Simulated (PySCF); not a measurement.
**Single-point calculation of SnO (charge +1)**

The run: single-point calculation of SnO, charge +1, multiplicity 2. Method and program: UKS-pbe0/crenbl (PySCF 2.14.0).

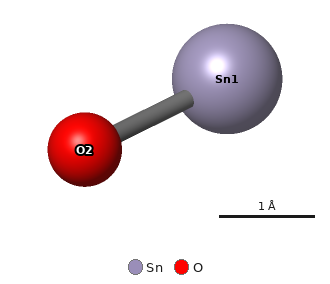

Fig. 1: The structure as given in the input (ball-and-stick view, seen at an oblique angle; atoms are numbered from 1 in the order of the input). Sticks mark near contacts. Bond lengths as drawn: O–Sn 2.05 Å.

**Input**
```python
from pyscf import gto, dft

mol = gto.M(
    atom='Sn 0 0 0; O 0 0 2.05',
    basis='crenbl',
    ecp={'Sn': 'crenbl', 'O': 'crenbl'},
    charge=1,
    spin=1,
    symmetry=True,
    verbose=3,
)
mf = dft.UKS(mol, xc='pbe0')
mf.kernel()
mf.analyze()
print('orbital energies (hartree):', [e[max(0, n-3):n+3].round(4) for e, n in zip(mf.mo_energy, mol.nelec)])
```

Machine: 1 CPU thread, shared host.

Run as:
```bash
python input.py
```

**Output**
```
converged SCF energy = -85.2541347967825  <S^2> = 0.77523648  2S+1 = 2.0250792
TODO: total wave-function symmetry for Coov
alpha occupancy for each irrep:     A1  E1x  E1y  E2x  E2y
                                     5    2    2    0    0
beta  occupancy for each irrep:     A1  E1x  E1y  E2x  E2y
                                     4    2    2    0    0
**** MO energy ****
alpha MO #1 (A1 #1), energy= -1.51643482395187 occ= 1
alpha MO #2 (E2x #1), energy= -1.51216170637024 occ= 1
alpha MO #3 (E2y #1), energy= -1.51216170637024 occ= 1
alpha MO #4 (E1x #1), energy= -1.51057754374987 occ= 1
alpha MO #5 (E1y #1), energy= -1.51057754374987 occ= 1
alpha MO #6 (A1 #2), energy= -1.18048152133734 occ= 1
alpha MO #7 (A1 #3), energy= -0.732721284436947 occ= 1
alpha MO #8 (A1 #4), energy= -0.603603678152755 occ= 1
alpha MO #9 (E1x #2), energy= -0.555833626217342 occ= 1
alpha MO #10 (E1y #2), energy= -0.555833626217342 occ= 1
alpha MO #11 (E1x #3), energy= -0.335394980091493 occ= 0
alpha MO #12 (E1y #3), energy= -0.335394980091493 occ= 0
alpha MO #13 (A1 #5), energy= -0.251405146400237 occ= 0
alpha MO #14 (E1x #4), energy= 0.0157122679070474 occ= 0
alpha MO #15 (E1y #4), energy= 0.0157122679070474 occ= 0
alpha MO #16 (A1 #6), energy= 0.0288837558570294 occ= 0
alpha MO #17 (A1 #7), energy= 0.100574246350227 occ= 0
alpha MO #18 (E2x #2), energy= 0.116892445918034 occ= 0
alpha MO #19 (E2y #2), energy= 0.116892445918034 occ= 0
alpha MO #20 (E1x #5), energy= 0.141962984776176 occ= 0
alpha MO #21 (E1y #5), energy= 0.141962984776176 occ= 0
alpha MO #22 (A1 #8), energy= 0.225579089110633 occ= 0
alpha MO #23 (A1 #9), energy= 0.427184365724497 occ= 0
alpha MO #24 (E1x #6), energy= 0.583352035961578 occ= 0
alpha MO #25 (E1y #6), energy= 0.583352035961578 occ= 0
alpha MO #26 (A1 #10), energy= 0.689565973553058 occ= 0
alpha MO #27 (A1 #11), energy= 1.76725744348347 occ= 0
alpha MO #28 (E2x #3), energy= 1.78394663646872 occ= 0
alpha MO #29 (E2y #3), energy= 1.78394663646872 occ= 0
alpha MO #30 (E1x #7), energy= 1.82238855664103 occ= 0
alpha MO #31 (E1y #7), energy= 1.82238855664103 occ= 0
alpha MO #32 (A1 #12), energy= 2.13786004502019 occ= 0
alpha MO #33 (A1 #13), energy= 4.02763083041395 occ= 0
alpha MO #34 (E1x #8), energy= 4.07068565779221 occ= 0
alpha MO #35 (E1y #8), energy= 4.07068565779221 occ= 0
alpha MO #36 (E1x #9), energy= 4.10371566998517 occ= 0
alpha MO #37 (E1y #9), energy= 4.10371566998517 occ= 0
alpha MO #38 (A1 #14), energy= 4.2685951578902 occ= 0
alpha MO #39 (E2x #4), energy= 6.98835593418976 occ= 0
alpha MO #40 (E2y #4), energy= 6.98835593418976 occ= 0
alpha MO #41 (E1x #10), energy= 7.01678363039537 occ= 0
alpha MO #42 (E1y #10), energy= 7.01678363039537 occ= 0
alpha MO #43 (A1 #15), energy= 7.11058452849101 occ= 0
alpha MO #44 (A1 #16), energy= 13.8083266285452 occ= 0
alpha MO #45 (A1 #17), energy= 23.5075205896906 occ= 0
alpha MO #46 (E1x #11), energy= 23.5270619086892 occ= 0
alpha MO #47 (E1y #11), energy= 23.5270619086892 occ= 0
alpha MO #48 (A1 #18), energy= 68.7365368310306 occ= 0
beta  MO #1 (E2x #1), energy= -1.51270378871529 occ= 1
beta  MO #2 (E2y #1), energy= -1.51270378871529 occ= 1
beta  MO #3 (A1 #1), energy= -1.51212443147936 occ= 1
beta  MO #4 (E1x #1), energy= -1.50954923231358 occ= 1
beta  MO #5 (E1y #1), energy= -1.50954923231358 occ= 1
beta  MO #6 (A1 #2), energy= -1.10283141790139 occ= 1
beta  MO #7 (A1 #3), energy= -0.686550840503478 occ= 1
beta  MO #8 (E1x #2), energy= -0.521386223256944 occ= 1
beta  MO #9 (E1y #2), energy= -0.521386223256944 occ= 1
beta  MO #10 (A1 #4), energy= -0.404509042633692 occ= 0
beta  MO #11 (E1x #3), energy= -0.330713747407345 occ= 0
beta  MO #12 (E1y #3), energy= -0.330713747407345 occ= 0
beta  MO #13 (A1 #5), energy= -0.211228690699585 occ= 0
beta  MO #14 (E1x #4), energy= 0.0141392353367129 occ= 0
beta  MO #15 (E1y #4), energy= 0.0141392353367129 occ= 0
beta  MO #16 (A1 #6), energy= 0.0458753862692634 occ= 0
beta  MO #17 (A1 #7), energy= 0.107773258152557 occ= 0
beta  MO #18 (E2x #2), energy= 0.113929089949424 occ= 0
beta  MO #19 (E2y #2), energy= 0.113929089949424 occ= 0
beta  MO #20 (E1x #5), energy= 0.150834849703067 occ= 0
beta  MO #21 (E1y #5), energy= 0.150834849703067 occ= 0
beta  MO #22 (A1 #8), energy= 0.241662278920883 occ= 0
beta  MO #23 (A1 #9), energy= 0.465803799665647 occ= 0
beta  MO #24 (E1x #6), energy= 0.598841327721891 occ= 0
beta  MO #25 (E1y #6), energy= 0.598841327721891 occ= 0
beta  MO #26 (A1 #10), energy= 0.738903894154816 occ= 0
beta  MO #27 (E2x #3), energy= 1.78262936618141 occ= 0
beta  MO #28 (E2y #3), energy= 1.78262936618141 occ= 0
beta  MO #29 (A1 #11), energy= 1.78623650510848 occ= 0
beta  MO #30 (E1x #7), energy= 1.8250518994365 occ= 0
beta  MO #31 (E1y #7), energy= 1.8250518994365 occ= 0
beta  MO #32 (A1 #12), energy= 2.17551486216694 occ= 0
beta  MO #33 (E1x #8), energy= 4.07837077370357 occ= 0
beta  MO #34 (E1y #8), energy= 4.07837077370357 occ= 0
beta  MO #35 (E1x #9), energy= 4.12789929709612 occ= 0
beta  MO #36 (E1y #9), energy= 4.12789929709612 occ= 0
beta  MO #37 (A1 #13), energy= 4.14451305730541 occ= 0
beta  MO #38 (A1 #14), energy= 4.31739103522132 occ= 0
beta  MO #39 (E2x #4), energy= 6.98790826657573 occ= 0
beta  MO #40 (E2y #4), energy= 6.98790826657573 occ= 0
beta  MO #41 (E1x #10), energy= 7.01771262217272 occ= 0
beta  MO #42 (E1y #10), energy= 7.01771262217272 occ= 0
beta  MO #43 (A1 #15), energy= 7.11425277410551 occ= 0
beta  MO #44 (A1 #16), energy= 13.8090865450702 occ= 0
beta  MO #45 (E1x #11), energy= 23.5505551210767 occ= 0
beta  MO #46 (E1y #11), energy= 23.5505551210767 occ= 0
beta  MO #47 (A1 #17), energy= 23.7259436284475 occ= 0
beta  MO #48 (A1 #18), energy= 68.8038424865482 occ= 0
 ** Mulliken pop alpha/beta on meta-lowdin orthogonal AOs **
 ** Mulliken atomic charges   ( Nelec_alpha | Nelec_beta ) **
charge of  0Sn =      1.74875  (     6.13834      6.11291 )
charge of  1O =     -0.74875  (     3.86166      2.88709 )

WARN: System has nonzero charge 1; the dipole moment is origin-dependent.
Location of origin: [0. 0. 0.]

Dipole moment(X, Y, Z, Debye):  0.00000,  0.00000, -3.10819
orbital energies (hartree): [array([-0.6036, -0.5558, -0.5558, -0.3354, -0.3354, -0.2514]), array([-0.6866, -0.5214, -0.5214, -0.4045, -0.3307, -0.3307])]
```

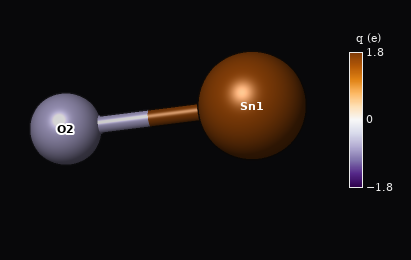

Fig. 2: meta-Löwdin charges, as the colour of each atom (ball-and-stick view, seen at a tilt; atoms are numbered from 1 in the order of the input). By element: Sn +1.75 and O −0.75 e.

**Results in brief**

```csv
quantity,value
outcome,converged
SCF energy,−85.254135 hartree
⟨S²⟩,0.775
wall time,3 s
```
